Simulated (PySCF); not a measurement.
# NMR shielding calculation of C3H14OSi3

C3H14OSi3, computed with GIAO mPW1PW91/pcSseg-1 NMR shielding, non-relativistic, gas phase (PySCF 2.14.0).

The geometry comes from this level: GFN1-xTB. Figures and captions count atoms from 1; the log counts them from 0 in places.

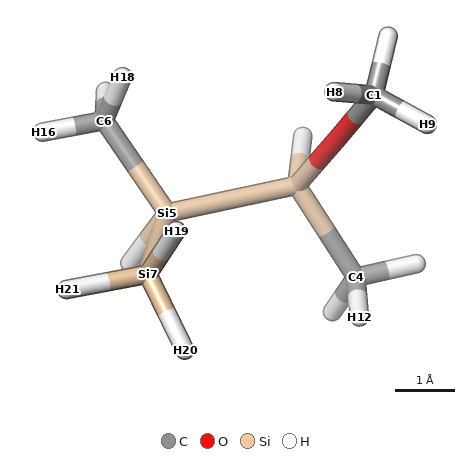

Figure 1. The structure (stick view, seen at a tilt; atoms are numbered from 1 in the order of the input). Bond lengths as drawn: C–H 1.09 to 1.10 Å, C–O 1.41 Å, C–Si 1.92 to 1.93 Å, H–Si 1.46 to 1.48 Å, O–Si 1.62 Å and Si–Si 2.34 to 2.36 Å.

**Input file**
```
{"job": {"xc": "mPW1PW91", "basis": "pcSseg-1", "scf": {"conv": 1e-07}, "kind": "nmr", "pop": false}, "charge": 0, "multiplicity": 1}
C      2.703431     1.099474     0.583600
O      1.845665     0.172147    -0.039781
Si     0.820407    -0.867556    -0.730295
C      1.057921    -2.606085     0.054452
Si    -1.393125    -0.063923    -0.515052
C     -1.693960     1.463228    -1.654978
Si    -2.136434     0.481089     1.630997
H      2.116075     1.881534     1.076541
H      3.320275     0.593386     1.333604
H      3.358525     1.563406    -0.161204
H      1.265996    -0.985042    -2.119270
H      0.824535    -2.628371     1.125707
H      0.433783    -3.379606    -0.405017
H      2.092804    -2.958299    -0.034342
H     -2.354106    -1.056881    -1.037290
H     -2.732934     1.814687    -1.636763
H     -1.464023     1.253485    -2.706821
H     -1.079450     2.329965    -1.382312
H     -1.362944     1.532471     2.297202
H     -2.121482    -0.606805     2.610207
H     -3.509879     0.984638     1.710344
```

The first line tells a small driver script what to run in PySCF; the rest is the geometry in Å.

Run on 1 CPU thread, shared host.

Run as:
```bash
OMP_NUM_THREADS=1 python <driver script> task.json out
```

**Log**
```
final grid: 155824 points
cycle   1  E = -1066.2885166008  dE =  1.718e-01  |g| = 7.741e-01  |ddm| = 3.887e+00
cycle   2  E = -1066.1259881237  dE =  1.625e-01  |g| = 1.196e+00  |ddm| = 1.955e+00
cycle   3  E = -1066.4033834745  dE = -2.774e-01  |g| = 1.313e-01  |ddm| = 1.468e+00
cycle   4  E = -1066.4065625595  dE = -3.179e-03  |g| = 4.580e-02  |ddm| = 1.459e-01
cycle   5  E = -1066.4070862705  dE = -5.237e-04  |g| = 5.467e-03  |ddm| = 4.098e-02
cycle   6  E = -1066.4070937287  dE = -7.458e-06  |g| = 1.362e-03  |ddm| = 8.696e-03
cycle   7  E = -1066.4070942158  dE = -4.871e-07  |g| = 4.550e-04  |ddm| = 2.031e-03
cycle   8  E = -1066.4070942683  dE = -5.259e-08  |g| = 1.201e-04  |ddm| = 5.200e-04
converged SCF energy = -1066.4070942683

GIAO shielding tensors (ppm)
atom      isotropic    diamagn.    paramagn.     s11        s22        s33       span
  0 C      129.013     241.605    -112.592    102.268    102.508    182.262     79.994
  1 O      342.863     402.876     -60.014    236.972    386.551    405.064    168.092
  2 Si     363.196     880.039    -516.843    311.266    358.911    419.412    108.146
  3 C      180.232     254.395     -74.163    165.336    184.456    190.903     25.568
  4 Si     438.078     882.775    -444.697    410.871    428.965    474.398     63.528
  5 C      192.136     251.875     -59.739    188.016    193.749    194.643      6.627
  6 Si     464.437     881.344    -416.908    445.259    456.286    491.765     46.506
  7 H       27.539      30.581      -3.041     22.747     26.170     33.701     10.954
  8 H       27.552      28.141      -0.589     23.078     25.236     34.343     11.265
  9 H       27.561      27.647      -0.086     23.339     24.934     34.411     11.071
 10 H       25.992      30.576      -4.584     23.644     23.992     30.339      6.696
 11 H       31.090      32.801      -1.711     27.219     29.833     36.219      9.000
 12 H       31.695      30.420       1.275     27.535     29.244     38.307     10.772
 13 H       30.853      29.188       1.665     26.832     28.098     37.629     10.797
 14 H       28.172      31.365      -3.194     24.907     26.397     33.210      8.303
 15 H       31.158      29.230       1.927     25.977     28.575     38.922     12.944
 16 H       31.103      30.523       0.580     26.140     28.280     38.888     12.747
 17 H       31.340      32.353      -1.013     26.884     29.155     37.981     11.097
 18 H       28.436      30.712      -2.276     25.075     26.670     33.562      8.488
 19 H       28.427      30.212      -1.785     24.716     26.432     34.133      9.417
 20 H       28.356      29.607      -1.250     24.763     25.932     34.374      9.610
```

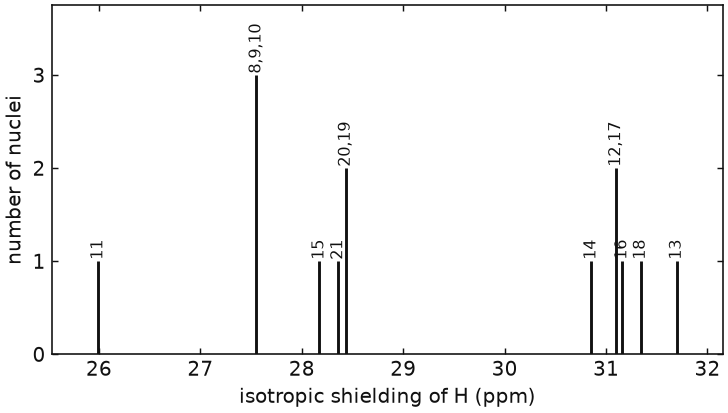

Figure 2. Isotropic shieldings of the hydrogen nuclei in this fixed geometry, labelled by atom number; shielding grows to the right, so chemical shift grows to the left. The least shielded is H11 (26.0 ppm), the most shielded H13 (31.7 ppm).

**Summary**

```json
{"quantity": "outcome", "value": "converged"}
{"quantity": "total energy", "value": "−1066.407094 hartree"}
{"quantity": "HOMO", "value": "−7.28 eV"}
{"quantity": "LUMO", "value": "−0.20 eV"}
{"quantity": "dipole moment", "value": "1.57 D"}
{"quantity": "isotropic shielding, C", "value": "129.0 to 192.1 ppm"}
{"quantity": "isotropic shielding, O", "value": "342.9 ppm"}
{"quantity": "isotropic shielding, Si", "value": "363.2 to 464.4 ppm"}
{"quantity": "isotropic shielding, H", "value": "26.0 to 31.7 ppm"}
{"quantity": "wall time", "value": "35 s"}
{"quantity": "peak memory", "value": "1.1 GiB"}
```

Hardware used: one thread of Intel Xeon at 2.8 GHz. The machine was shared with other jobs.
